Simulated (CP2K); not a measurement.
# Li2 (lithium dimer) at PM3

Aim: the energy change on altering one bond length of Li2 (lithium dimer) at PM3, from 2 runs. 

Program for the calculation: CP2K 2026.2.

## (1) The molecule

Li2 has 2 atoms, charge 0, and is taken as a singlet. SMILES: `[Li][Li]`. The bond length is the measured one.

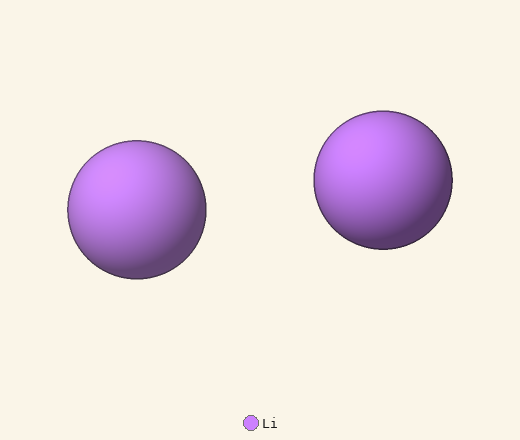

The structure, seen from a chosen angle (lithium purple).

## (2) The energy at PM3

The input, molecule.inp:

```
&FORCE_EVAL
   METHOD Quickstep
   &DFT
      CHARGE 0
      MULTIPLICITY 1
      &QS
         METHOD PM3
         EPS_DEFAULT 1.0E-10
         &SE
            &COULOMB
               CUTOFF [angstrom] 50
               RC_RANGE [angstrom] 0
            &END COULOMB
            &EXCHANGE
               CUTOFF [angstrom] 50
               RC_RANGE [angstrom] 0
            &END EXCHANGE
         &END SE
      &END QS
      &POISSON
         PERIODIC NONE
         POISSON_SOLVER ANALYTIC
      &END POISSON
      &SCF
         SCF_GUESS ATOMIC
         EPS_SCF 1.0E-07
         MAX_SCF 150
         &DIAGONALIZATION
            ALGORITHM STANDARD
         &END DIAGONALIZATION
         &MIXING
            METHOD DIRECT_P_MIXING
            ALPHA 0.4
         &END MIXING
      &END SCF
      &PRINT
         &MOMENTS
            PERIODIC F
            REFERENCE COM
            MAX_MOMENT 1
         &END MOMENTS
         &MO ON
            ENERGIES T
            OCCUPATION_NUMBERS T
            NDIGITS 6
            &EACH
               QS_SCF 0
            &END EACH
            ADD_LAST NUMERIC
         &END MO
         &HIRSHFELD OFF
         &END HIRSHFELD
      &END PRINT
   &END DFT
   &SUBSYS
      &CELL
         ABC [angstrom] 16 16 18.7
         PERIODIC NONE
      &END CELL
      &COORD
         Li     0.000000     0.000000     0.000000
         Li     0.000000     0.000000     2.672900
      &END COORD
      &TOPOLOGY
         &CENTER_COORDINATES
         &END CENTER_COORDINATES
      &END TOPOLOGY
   &END SUBSYS
&END FORCE_EVAL

&GLOBAL
   PROJECT molecule
   RUN_TYPE ENERGY
   PRINT_LEVEL MEDIUM
&END GLOBAL
```

The run is started by

```console
OMP_NUM_THREADS=1 cp2k.psmp molecule.inp > molecule.out
```

Standard output:

```text
CP2K| version string:                                       CP2K version 2026.2
[...]
 GLOBAL| Method name                                                        CP2K
[...]
 GLOBAL| Run type                                                         ENERGY
[...]
                             - Atoms:                                          2
[...]
                             - Spherical basis functions:                      8
[...]
 Number of electrons:                                                          2
[...]
     1 P_Mix/Diag. 0.40E+00    0.0     0.96212436        -0.1541366447 -1.54E-01
[...]
    15 DIIS/Diag.  0.11E-10    0.0     1.4928E-10        -0.4056748791 -1.14E-14
  *** SCF run converged in    15 steps ***
  Core-core repulsion energy [eV]:                              3.69490213334772
  Core Hamiltonian energy [eV]:                               -11.35302305108019
  Two-electron integral energy [eV]:                           -6.76170787730624
  Electronic energy [eV]:                                     -14.73387698973330
  Total energy [eV]:                                          -11.03897485638559
  Atomic reference energy [eV]:                                13.93123022373748
  Heat of formation [kcal/mol]:                                66.69699852527560
[...]
 SE_DIPOLE| Moment [Debye]         -0.00000000      -0.00000000      -0.00000000
 SE_DIPOLE| Derivative [a.u.]       0.00000000       0.00000000       0.00000000
 ENERGY| Total FORCE_EVAL ( QS ) energy [hartree]             -0.405674879108578
[...]
```

Run time: 1.1 s. Hardware: 1 thread of Intel Xeon Platinum 8375C at 2.90GHz (Ice Lake), shared host; peak memory 0.19 GiB.

## (3) The distorted shape, same level

The input, gas.inp:

```
&GLOBAL
  PROJECT_NAME gas
  RUN_TYPE ENERGY
  PRINT_LEVEL MEDIUM
&END GLOBAL
&FORCE_EVAL
  METHOD QUICKSTEP
  &DFT
    CHARGE 0
    MULTIPLICITY 1
    &QS
      METHOD PM3
      EPS_DEFAULT 1.0E-10
      &SE
        &COULOMB
          CUTOFF [angstrom] 50
          RC_RANGE [angstrom] 0
        &END COULOMB
        &EXCHANGE
          CUTOFF [angstrom] 50
          RC_RANGE [angstrom] 0
        &END EXCHANGE
      &END SE
    &END QS
    &POISSON
      PERIODIC NONE
      POISSON_SOLVER ANALYTIC
    &END POISSON
    &SCF
      SCF_GUESS ATOMIC
      EPS_SCF 1.0E-07
      MAX_SCF 150
      &DIAGONALIZATION
        ALGORITHM STANDARD
      &END DIAGONALIZATION
      &MIXING
        METHOD DIRECT_P_MIXING
        ALPHA 0.4
      &END MIXING
    &END SCF
    &PRINT
      &MOMENTS
        PERIODIC F
        REFERENCE COM
        MAX_MOMENT 1
      &END MOMENTS
      &MO ON
        ENERGIES T
        OCCUPATION_NUMBERS T
        NDIGITS 6
        &EACH
          QS_SCF 0
        &END EACH
        ADD_LAST NUMERIC
      &END MO
      &HIRSHFELD OFF
      &END HIRSHFELD
    &END PRINT
  &END DFT
  &SUBSYS
    &CELL
      ABC [angstrom] 16 16 21.9
      PERIODIC NONE
    &END CELL
    &COORD
      Li     0.000000     0.000000    -3.207500
      Li     0.000000     0.000000     2.672900
    &END COORD
    &TOPOLOGY
      &CENTER_COORDINATES
      &END CENTER_COORDINATES
    &END TOPOLOGY
  &END SUBSYS
&END FORCE_EVAL
```

The run is started by

```console
OMP_NUM_THREADS=1 cp2k.psmp -i gas.inp > gas.out 2>&1
```

Standard output:

```text
CP2K| version string:                                       CP2K version 2026.2
[...]
 GLOBAL| Method name                                                        CP2K
[...]
 GLOBAL| Run type                                                         ENERGY
[...]
                             - Atoms:                                          2
[...]
                             - Spherical basis functions:                      8
[...]
 Number of electrons:                                                          2
[...]
     1 P_Mix/Diag. 0.40E+00    0.0     0.99867151        -0.1617279530 -1.62E-01
[...]
    15 DIIS/Diag.  0.22E-09    0.0     3.9035E-09        -0.3530460075 -1.46E-14
  *** SCF run converged in    15 steps ***
  Core-core repulsion energy [eV]:                              2.15359480215426
  Core Hamiltonian energy [eV]:                               -10.66491450384700
  Two-electron integral energy [eV]:                           -2.19110145579674
  Electronic energy [eV]:                                     -11.76046523174537
  Total energy [eV]:                                           -9.60687042959111
  Atomic reference energy [eV]:                                13.93123022373748
  Heat of formation [kcal/mol]:                                99.72211377621774
[...]
 SE_DIPOLE| Moment [Debye]         -0.00000000       0.00000000      -0.00000000
 SE_DIPOLE| Derivative [a.u.]       0.00000000       0.00000000       0.00000000
 ENERGY| Total FORCE_EVAL ( QS ) energy [hartree]             -0.353046007517785
[...]
```

It took 0.99 s on 1 thread of Intel Xeon Platinum 8375C at 2.90GHz (Ice Lake), shared host; peak memory 0.19 GiB.

## (4) Results

At PM3:

```
                                                           quantity          value
                                          first shape: total energy    -0.40567 Eh
                                         first shape: dipole moment         0.00 D
                                           first shape: HOMO energy       -5.32 eV
                                     first shape: heat of formation  66.7 kcal/mol
                                      distorted shape: total energy    -0.35305 Eh
                                     distorted shape: dipole moment         0.00 D
                                       distorted shape: HOMO energy       -4.19 eV
                                 distorted shape: heat of formation  99.7 kcal/mol
energy change with the Li1–Li2 bond stretched from 2.673 to 5.880 Å       1.432 eV
```

What this shows: One bond (distorted shape) is far stretched, which a spin-restricted single reference describes badly. With the Li1–Li2 bond stretched from 2.673 to 5.880 Å the energy rises by 1.43 eV (138 kJ/mol). The first shape isn't relaxed at this level, so the change isn't measured from a minimum. A restricted reference can't describe the breaking bond well at this length.
